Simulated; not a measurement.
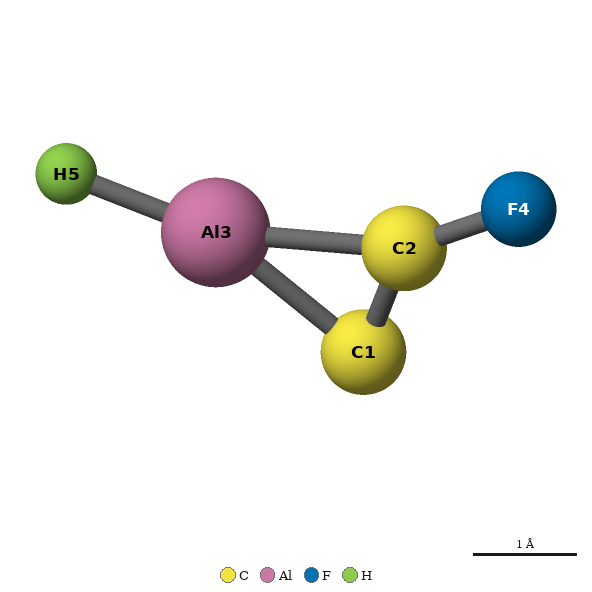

Atoms carry their numbers in the input. Charge 0, doublet. The geometry was computed by an optimisation with PBE0-D4/def2-TZVP. No frequency run is at hand to confirm it as a minimum.

List the bonds and their lengths.

```tsv
bond	length (Å)
C1–C2	1.329
C1–Al3	1.879
C2–Al3	1.900
C2–F4	1.320
Al3–H5	1.568
```

Time and hardware: the PBE0-D4/def2-TZVP run behind this (5 atoms in its input) took 22 s of wall time on 2 threads of Arm Neoverse V1. The host was shared with other jobs. The program was a development build.
